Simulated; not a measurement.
# STM images of Cu(511)

Constant-current images of Cu(511), simulated with PBE-D3(BJ), 24 × 10 k-points in the plane, at a sample bias of −1.5 V and +1.5 V. Heights count from the topmost atom.

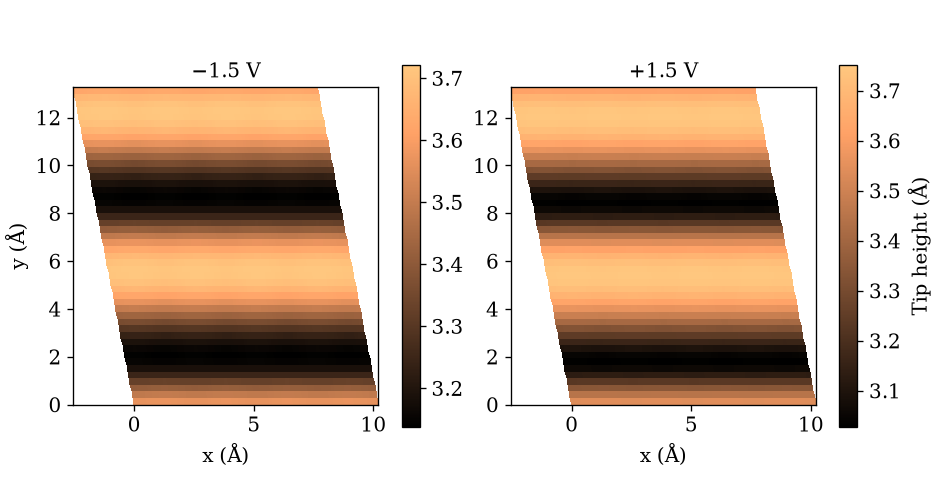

At −1.5 V, where electrons tunnel out of filled states of the sample, the tip stands highest along rows of Cu atoms, the edges of this face's steps, and its height varies by 0.58 Å. At +1.5 V, where electrons tunnel into empty states of the sample, the tip stands highest along rows of Cu atoms, the edges of this face's steps, and its height varies by 0.72 Å. Both polarities show the maximum at the same kind of site. The images rest on the density of states at the tip's centre (Tersoff–Hamann), without a real tip's shape or forces.

The run (SCF and DOS, PBE-D3(BJ), Cu, 11 atoms, k-mesh 24×10×1, cutoff 420 eV) took 7.3 min on 4 threads of Arm Neoverse V1, shared host.
